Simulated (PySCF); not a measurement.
# Run report: As⁻, atomic calculation

- system: As⁻, configuration 1s2 2s2 2p6 3s2 3p6 3d10 4s2 4p4, multiplicity 3.
- method: unrestricted TPSSh, aug-cc-pVTZ-DK, spin-free X2C-1e, Gaussian nucleus (PySCF)

Summary:

- outcome: converged; a filled orbital lies above zero
- total energy: −2260.6796 hartree
- ⟨S²⟩: 2.008
- ⟨L²⟩: 2.04
- SCF iterations: 8
- hardware: 1 CPU thread, shared host
- CPU time: 2.1 s (integrals apart)

Notes:

The highest filled orbital (4p, 1.42 eV) lies above zero. That is common for anions, where the functional's self-interaction leaves the outer electrons unbound; only the finite basis holds them, so such levels depend on it.

Input:
```python
from pyscf import gto, scf, dft, mp, cc
import basis_set_exchange as bse
mol = gto.M(atom="As 0 0 0", charge=-1, spin=2, symmetry="D2h",
            basis=gto.basis.parse(bse.get_basis("aug-cc-pVTZ-DK", elements=["As"], fmt="nwchem")),
            nucmod="G")
mf = dft.UKS(mol, xc="TPSSH").sfx2c1e()
mf.irrep_nelec = {'Ag': (6, 6), 'B1g': (1, 1), 'B2g': (1, 1), 'B3g': (1, 1), 'B1u': (3, 2), 'B2u': (3, 3), 'B3u': (3, 2)}
mf.kernel()
```

The script is an equivalent of what the driver set up; the driver started from orbitals of its own, so the log can be shorter than this script's would be, and it computed the properties (radii, ⟨L²⟩, response) afterwards. It held the occupations shell by shell, which the script's counts by irreducible representation don't always enforce.

The program's output (extracts):
```
damping factor = 0
level_shift factor = 0
DIIS = <class 'pyscf.scf.diis.CDIIS'>
diis_start_cycle = 1
diis_space = 10
diis_damp = 0
SCF conv_tol = 1e-09
SCF conv_tol_grad = None
number electrons alpha = 18  beta = 16
XC functionals = TPSSH
    V. N. Staroverov, G. E. Scuseria, J. Tao, and J. P. Perdew.,  J. Chem. Phys. 119, 12129 (2003)
cycle= 1 E= -2260.67718507575  delta_E= -0.0103  |g|= 0.116  |ddm|= 0.295
cycle= 2 E= -2260.67828369859  delta_E= -0.0011  |g|= 0.0877  |ddm|= 0.173
cycle= 3 E= -2260.67953529231  delta_E= -0.00125  |g|= 0.00909  |ddm|= 0.062
cycle= 4 E= -2260.67960335943  delta_E= -6.81e-05  |g|= 0.00222  |ddm|= 0.0227
cycle= 5 E= -2260.67961211961  delta_E= -8.76e-06  |g|= 0.000201  |ddm|= 0.0118
cycle= 6 E= -2260.67961223481  delta_E= -1.15e-07  |g|= 2.7e-05  |ddm|= 0.00162
cycle= 7 E= -2260.67961223635  delta_E= -1.55e-09  |g|= 2.83e-06  |ddm|= 0.000197
cycle= 8 E= -2260.67961223636  delta_E= -5.46e-12  |g|= 1.62e-07  |ddm|= 7.88e-06
converged SCF energy = -2260.67961223636  <S^2> = 2.0080921  2S+1 = 3.0053899
```

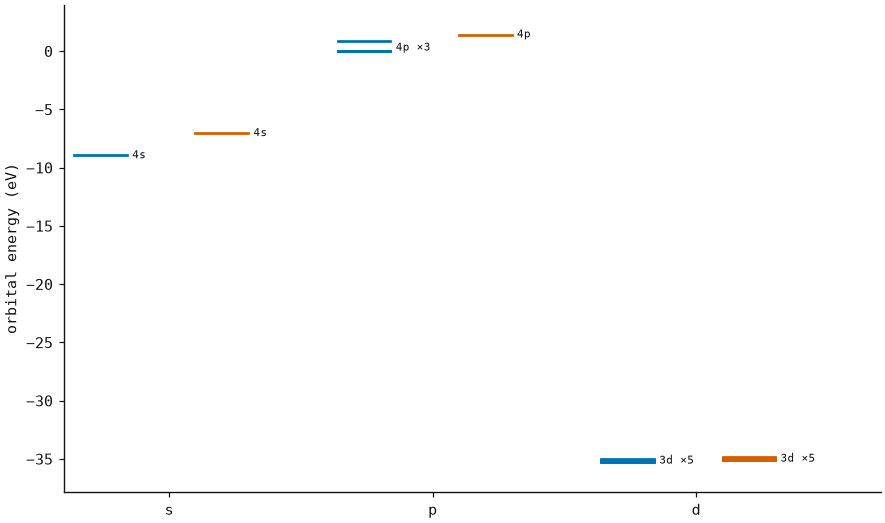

Orbital energies of the mean field, from the top down to −35.3 eV, by angular momentum, α spin at the left of each column and β at the right; ×n counts the orbitals under one label. The highest filled orbital is 4p β at 1.42 eV, the lowest empty one p β at 2.54 eV. A filled level above zero isn't a property of the atom (see the remarks).
